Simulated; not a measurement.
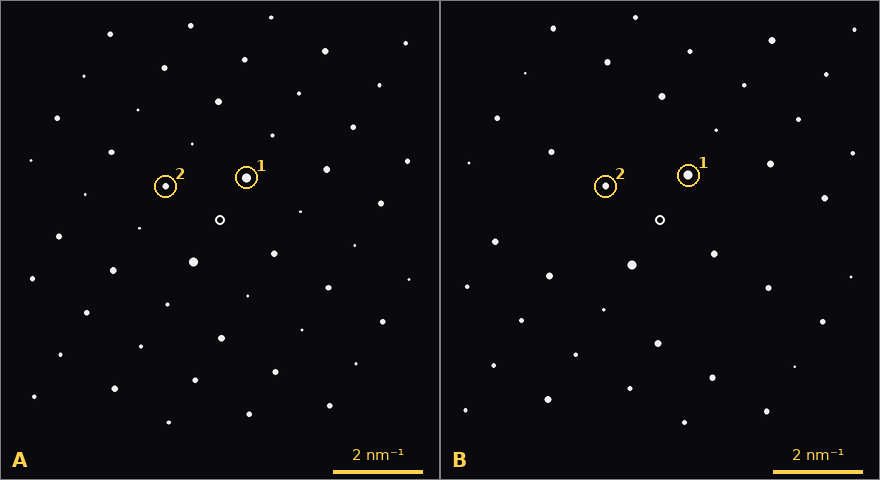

Kinematic electron diffraction patterns (200 kV, B = 0.5 Å², same scale) along [010] of the run's own cell, for the start and the end of one relaxation of Mg3I with the program, DFT PBE, scalar-relativistic, plane waves, PAW. k mesh 6×6×4. The start is a generated model structure, and the relaxation ends in the nearest stationary point of its symmetry, not necessarily the ground state. Spot 1 is 0 0 -1 and spot 2 is -1 0 0 in both.

Start structure:

```yaml
crystal:
  lattice:
    - [8.00027, 0.00000, 0.00000]
    - [-4.00013, 6.92843, 0.00000]
    - [0.00000, 0.00000, 8.38513]
  atoms:
    - { symbol: Mg, position: [0.42350, 0.13761, 0.50000] }
    - { symbol: Mg, position: [0.86239, 0.28589, 0.50000] }
    - { symbol: Mg, position: [0.28589, 0.42350, 0.50000] }
    - { symbol: Mg, position: [0.71411, 0.57650, 0.50000] }
    - { symbol: Mg, position: [0.13761, 0.71411, 0.50000] }
    - { symbol: Mg, position: [0.57650, 0.86239, 0.50000] }
    - { symbol: I, position: [0.00000, 0.00000, 0.27880] }
    - { symbol: I, position: [0.00000, 0.00000, 0.72120] }
```

**Which pattern belongs to the start structure, and which to the relaxed one?**

B is the start: its cell gives d(1) = 8.385 Å, d(2) = 6.928 Å and an angle of 90.0°. A is the relaxed structure, with d(1) = 8.922 Å (+6.4 %), d(2) = 6.942 Å (+0.2 %) and 90.0°.

**Summarise the relaxation behind the change.**

The volume changed by +6.8 % to 62.06 Å³ an atom; with the mean shift removed, the atoms moved by up to 0.07 Å relative to the cell; the space group stayed P6/m (No. 175); the free energy fell by 1.6 meV an atom. Relaxed cell: a = 8.016 Å, b = 8.016 Å, c = 8.922 Å, α = 90.00°, β = 90.00°, γ = 120.00°.

Timing: the PBE cell relaxation behind this (8 atoms in its input) took 5 min of wall time on one thread of Arm Neoverse V2, with a peak memory of 0.85 GiB. The command was `dft run input.yaml --threads 1 --pin off --max-ram 2560MiB --backend cpu --events-out ev --progress --plain --runs-dir out`. The host was shared with other jobs. The program was a development build.
